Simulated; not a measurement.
# Mo: the cost of one run

Method: DFT PBE, scalar-relativistic, plane waves, PAW.

## (1) The system as given

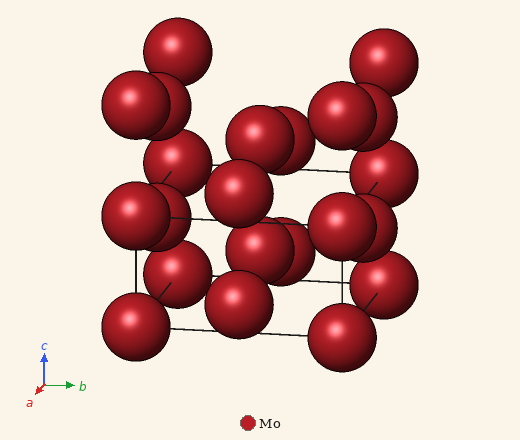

Start, viewed slightly off an axis; molybdenum red. 1×1×2 cells are drawn. Atoms on the faces are drawn again on the opposite ones. The cell drawn here is the conventional one.

As a file:

```cif
data_structure
_symmetry_space_group_name_H-M 'P 1'
_symmetry_Int_Tables_number 1
_cell_length_a 3.7343
_cell_length_b 3.7343
_cell_length_c 3.7343
_cell_angle_alpha 97.442
_cell_angle_beta 97.442
_cell_angle_gamma 137.813
_cell_volume 32.63
loop_
_atom_site_label
_atom_site_type_symbol
_atom_site_fract_x
_atom_site_fract_y
_atom_site_fract_z
_atom_site_occupancy
Mo1 Mo 0.00000 0.00000 0.00000 1
Mo2 Mo 0.75000 0.25000 0.50000 1
```

This is candidate A: beta-tin type (I4_1/amd, No. 141).

(A quick probe on a coarse mesh, which set the mesh and smearing, is not shown.)

## (3) Rough relaxation on the coarse mesh (candidate A)

input.yaml reads:

```yaml
crystal:
  lattice:
    - [-2.463582436, 2.463582436, 1.3439296952]
    - [2.463582436, -2.463582436, 1.3439296952]
    - [2.463582436, 2.463582436, -1.3439296952]
  atoms:
    - { symbol: Mo, position: [0.0, 0.0, 0.0] }
    - { symbol: Mo, position: [0.75, 0.25, 0.5] }
basis:
  ecutwfc: 420
kpoints:
  mp_grid: { grid: [8, 8, 8] }
hamiltonian:
  xc: pbe
scf:
  occupations: { method: gaussian, width: 0.1 }
  lower_state_search: "off"
output:
  forces: true
  stress: true
  eigenvalues: true
relax:
  adjacent_minimum: "off"
  f_tol: 0.04
  max_steps: 70
  cell: { stress_tol: 0.4 }
```

What time and memory should one allow on 1 thread of an x86-64 CPU, shared host?

About 7.7 s, with a peak of 0.4 GiB.
